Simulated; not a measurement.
**C3H3AlO2: a changed input and its effect**

System: C3H3AlO2.
Method of run 1: RKS PBE-D4/def2-SVPD.

Text and figures count atoms from 1; the logs count them from 0 in places.

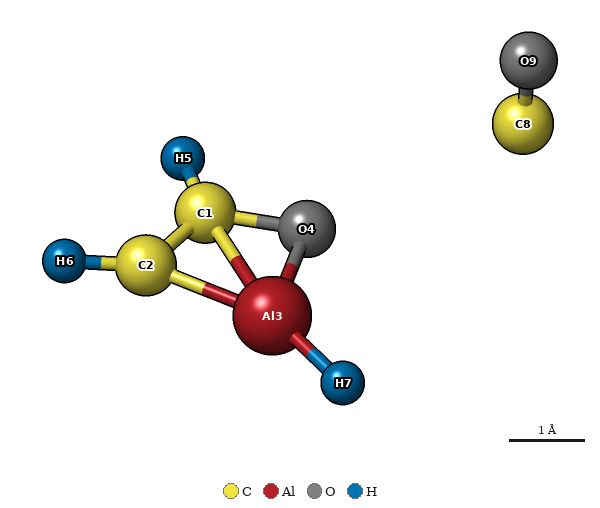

Fig. 1: The structure (ball-and-stick view, seen at a tilt; atoms are numbered from 1 in the order of the input). Sticks mark near contacts. Bond lengths as drawn: Al–C 1.91 to 2.19 Å, Al–H 1.59 Å, Al–O 1.83 Å, C–C 1.37 Å, C–H 1.09 to 1.11 Å and C–O 1.14 to 1.38 Å.

Input file, run 1:
```yaml
crystal:
  periodic: [false, false, false]
  atoms:
    - { symbol: C, position_ang: [0.317075, -0.852471, -8.0e-06] }
    - { symbol: C, position_ang: [1.178845, 0.214732, 6.0e-06] }
    - { symbol: Al, position_ang: [-0.464382, 1.19018, -4.0e-06] }
    - { symbol: O, position_ang: [-1.031538, -0.552442, 6.0e-06] }
    - { symbol: H, position_ang: [0.558023, -1.933759, -2.6e-05] }
    - { symbol: H, position_ang: [2.270667, 0.1458, -7.0e-05] }
    - { symbol: H, position_ang: [-1.334122, 2.518554, 4.6e-05] }
    - { symbol: C, position_ang: [-3.65, 0.73, 3.1] }
    - { symbol: O, position_ang: [-3.65, 0.73, 4.241925] }
basis:
  gaussian: { orbitals: def2-SVPD }
hamiltonian:
  xc: pbe
  dispersion: d4
output:
  forces: true
```

Command:
```bash
dft run input.yaml --threads 1 --pin off --max-ram 2560MiB --backend cpu --events-out ev --progress --plain --runs-dir out
```

Hardware: 1 thread of Arm Neoverse V1, 24 GiB of memory available, shared host.

Output (run 1):
```
Engine: dft, aarch64-unknown-linux-gnu
Functional definition: PBE
  parameter kappa = 0.804
  parameter beta = 0.06672455060314922
  exchange = pbe_x(kappa = kappa, mu = beta*pi^2/3)
  correlation = pbe_c(beta = beta)
1298 factors; their error is unknown
mean field evaluation 1: about -13818.0619 eV, gradient 7.4e1 eV
mean field evaluation 2: about -13725.7144 eV, gradient 1.9e2 eV
mean field evaluation 4: about -13827.8696 eV, gradient 3.4e1 eV
mean field evaluation 8: about -13830.5832 eV, gradient 3.3e-1 eV
mean field evaluation 16: about -13830.4935 eV, gradient 4.7e-4 eV
mean field -13830.49348924 eV, -508.2612610844 hartree, gradient 5.6e-5 eV, S^2 0.000000; 0 other end points of the search recorded, 0 dependent functions left out
the calculation of the forces begins
reference -13830.49355157 eV, -508.2612633749 hartree; 25, 25 occupied and 129, 129 virtual orbitals, 1298 factors
Total energy: -13830.63673302 eV, -508.2665251963 hartree
Atom 0 at     0.317075    -0.852471    -0.000008 Å, force    -0.017701    -0.004737    -0.002655 eV/Å
Atom 1 at     1.178845     0.214732     0.000006 Å, force     0.009463     0.005649     0.005989 eV/Å
Atom 2 at    -0.464382     1.190180    -0.000004 Å, force    -0.049871     0.002473     0.012555 eV/Å
Atom 3 at    -1.031538    -0.552442     0.000006 Å, force     0.021501    -0.011350     0.005364 eV/Å
Atom 4 at     0.558023    -1.933759    -0.000026 Å, force     0.001711    -0.001867    -0.000359 eV/Å
Atom 5 at     2.270667     0.145800    -0.000070 Å, force     0.000604    -0.000767    -0.000785 eV/Å
Atom 6 at    -1.334122     2.518554     0.000046 Å, force     0.009367     0.004408    -0.001079 eV/Å
Atom 7 at    -3.650000     0.730000     3.100000 Å, force     0.036746     0.023436    -0.012438 eV/Å
Atom 8 at    -3.650000     0.730000     4.241925 Å, force    -0.011820    -0.017245    -0.006592 eV/Å
Dipole moment:     0.102655     0.255981     0.044608 e Å
```

The input of run 2 differs as follows (lines with − go, lines with + come):
```diff
-    - { symbol: C, position_ang: [-3.65, 0.73, 3.1] }
-    - { symbol: O, position_ang: [-3.65, 0.73, 4.241925] }
+    - { symbol: C, position_ang: [1.46, -2.92, 3.1] }
+    - { symbol: O, position_ang: [1.46, -2.92, 4.241925] }
```

Predict how the results change.

With the same method and basis, run 2 lies 0.35 kcal/mol lower.

Output (run 2):
```
Engine: dft, aarch64-unknown-linux-gnu
Functional definition: PBE
  parameter kappa = 0.804
  parameter beta = 0.06672455060314922
  exchange = pbe_x(kappa = kappa, mu = beta*pi^2/3)
  correlation = pbe_c(beta = beta)
1298 factors; their error is unknown
mean field evaluation 1: about -13818.0832 eV, gradient 7.4e1 eV
mean field evaluation 2: about -13727.5390 eV, gradient 1.9e2 eV
mean field evaluation 4: about -13827.9046 eV, gradient 3.3e1 eV
mean field evaluation 8: about -13830.5940 eV, gradient 3.7e-1 eV
mean field evaluation 16: about -13830.5057 eV, gradient 5.2e-4 eV
mean field -13830.50566950 eV, -508.2617087008 hartree, gradient 6.5e-5 eV, S^2 0.000000; 0 other end points of the search recorded, 0 dependent functions left out
the calculation of the forces begins
reference -13830.50573374 eV, -508.2617110613 hartree; 25, 25 occupied and 129, 129 virtual orbitals, 1298 factors
Total energy: -13830.65182079 eV, -508.2670796616 hartree
Atom 0 at     0.317075    -0.852471    -0.000008 Å, force    -0.003051    -0.055629    -0.011125 eV/Å
Atom 1 at     1.178845     0.214732     0.000006 Å, force     0.004993     0.023991     0.015184 eV/Å
Atom 2 at    -0.464382     1.190180    -0.000004 Å, force     0.006023    -0.007497    -0.003245 eV/Å
Atom 3 at    -1.031538    -0.552442     0.000006 Å, force    -0.000203     0.009568     0.011651 eV/Å
Atom 4 at     0.558023    -1.933759    -0.000026 Å, force     0.006518     0.015524     0.018268 eV/Å
Atom 5 at     2.270667     0.145800    -0.000070 Å, force    -0.001680    -0.001921    -0.001428 eV/Å
Atom 6 at    -1.334122     2.518554     0.000046 Å, force    -0.002083     0.002968    -0.000288 eV/Å
Atom 7 at     1.460000    -2.920000     3.100000 Å, force    -0.011772     0.003687    -0.030038 eV/Å
Atom 8 at     1.460000    -2.920000     4.241925 Å, force     0.001255     0.009308     0.001020 eV/Å
Dipole moment:     0.123907     0.257076     0.038851 e Å
```

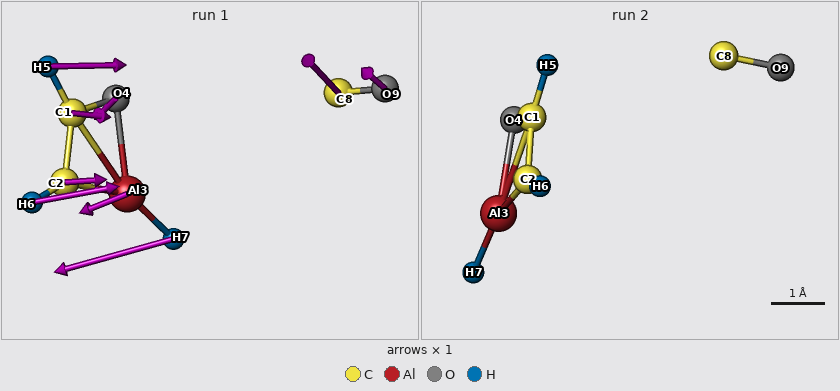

Fig. 2: The two input geometries at one scale (ball-and-stick view, seen at a tilt). The pink arrows on the first give the shifts of the atoms after the best rigid fit, at true length. The largest move after the best rigid fit is that of H7, 2.40 Å. Largest moves by element: H 2.40 Å, C 1.88 Å, Al 1.05 Å, O 0.92 Å.

The two runs side by side:

| quantity | run 1 | run 2 |
| --- | --- | --- |
| outcome | converged | converged |
| total energy (hartree) | −508.266525 | −508.267080 |
| largest force (eV/Å) | 0.051 | 0.057 |
| basis functions | 154 | 154 |
| wall time (shared host) | 5.5 s | 5.3 s |
